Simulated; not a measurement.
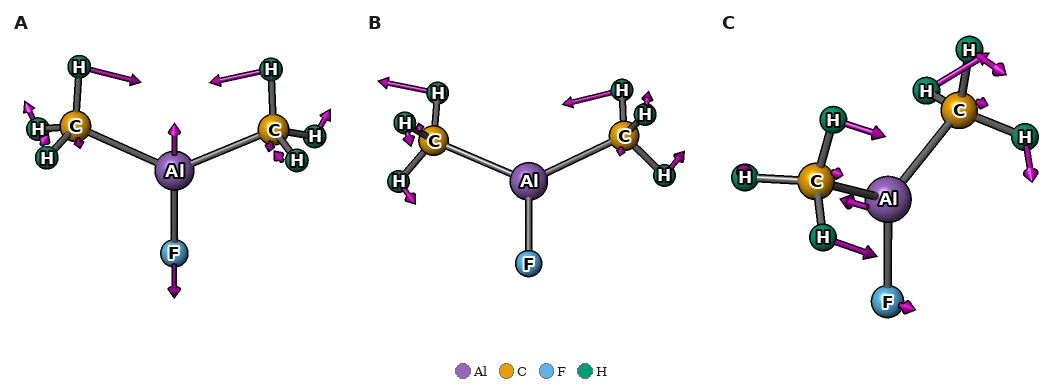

3 normal modes of one molecule or complex, as arrows. Harmonic vibrations computed with RKS PBE0-D4/def2-TZVP at a stationary point of the same level.

**Match the panels to the wavenumbers 205 cm⁻¹, 637 cm⁻¹, 852 cm⁻¹.**

A: 852 cm⁻¹
B: 637 cm⁻¹, Al–C–H bending
C: 205 cm⁻¹

Time and hardware: the PBE0-D4/def2-TZVP vibrational analysis behind this (10 atoms in its input) took 41 s of wall time on 8 threads of Arm Neoverse V1. The host was shared, so the time is rough. The program was a development build.
